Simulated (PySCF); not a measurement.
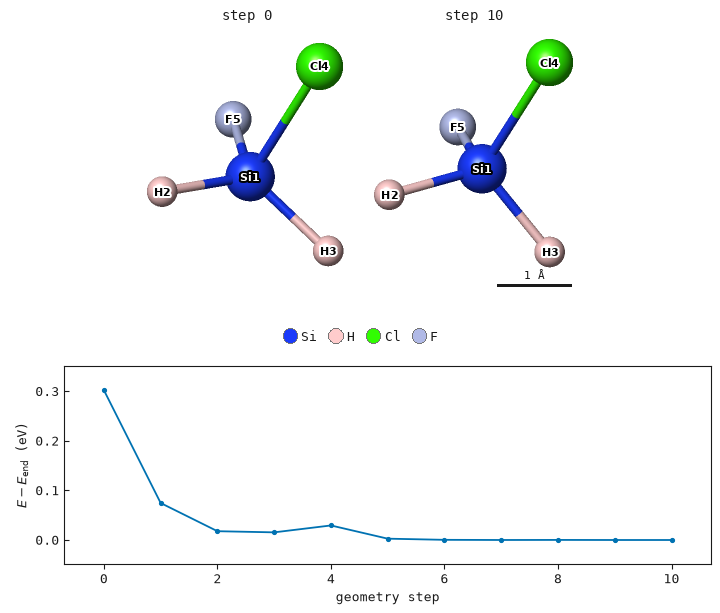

First and last geometry of a relaxation of SiH₂ClF, with the history of the run. Style: ball-and-stick. Shown from a free direction.

It is one of the separated products of a reaction.

Level of theory: RKS PBE0-D4/def2-TZVP, density fitting in PySCF 2.14.0. 

What do the curves and the structures tell?

It converged. After 10 geometry steps the energy has fallen by 0.302 eV. The atom that moves furthest after the best rigid fit is Si1 (0.15 Å). Largest moves by element: Si 0.15 Å, F 0.11 Å, H 0.10 Å, Cl 0.09 Å. Near-neighbour distances that change, for instance: Si1–Cl4 2.098 → 2.036 Å, Si1–F5 1.605 → 1.589 Å. Bond angles that change, for instance: Cl4–Si1–F5 99.7° → 108.8°, H2–Si1–Cl4 100.0° → 108.8°, H2–Si1–F5 115.5° → 108.3°. The run took 40 s on 4 threads of Arm Neoverse V2, with other jobs on the host.
